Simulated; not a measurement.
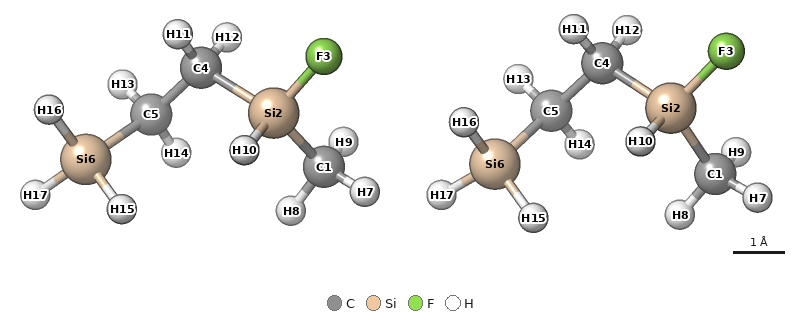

Two geometries of C3H11FSi2, drawn at one scale. One is the start of a relaxation, the other its converged end. The picture is a ball-and-stick view, seen face on.

Computed with an electronic-structure code, RKS PBE/STO-3G. Settings: no spin polarisation; force threshold 0.02 eV/Å; at most 40 steps.

### Which one is relaxed?

The right one is the relaxed one. The run prepares the start of a later molecular dynamics calculation, from a guessed geometry. H16 moves most after the best rigid fit: 0.41 Å. By element the largest moves are H 0.41 Å, C 0.24 Å, Si 0.20 Å, F 0.11 Å. Some distances before and after: C1–H9 1.013 → 1.103 Å, C1–Si2 1.825 → 1.889 Å, C5–H13 1.047 → 1.108 Å, Si2–C4 1.961 → 1.903 Å. Among the angles between lasting bonds that change: Si2–C4–H11 103.5° → 109.0°, C1–Si2–H10 113.4° → 108.9°, C5–C4–H11 113.7° → 109.2°. Over 11 geometry steps the energy falls by 16.8 kcal/mol. The largest force component goes from 4.9 to 0.016 eV/Å. The forces were under the threshold at step 4 (counted from 0), but the run went on from there.

Limits of the set-up: STO-3G is a minimal basis, so the numbers are rough.

Cost: the PBE/STO-3G relaxation behind this (17 atoms in its input) needed 40 s of wall time on one thread (processor not recorded). Command: `dft run input.yaml --threads 1 --pin off --max-ram 2048MiB --backend cpu --events-out ev --progress --plain --runs-dir out`. The program was a development build.
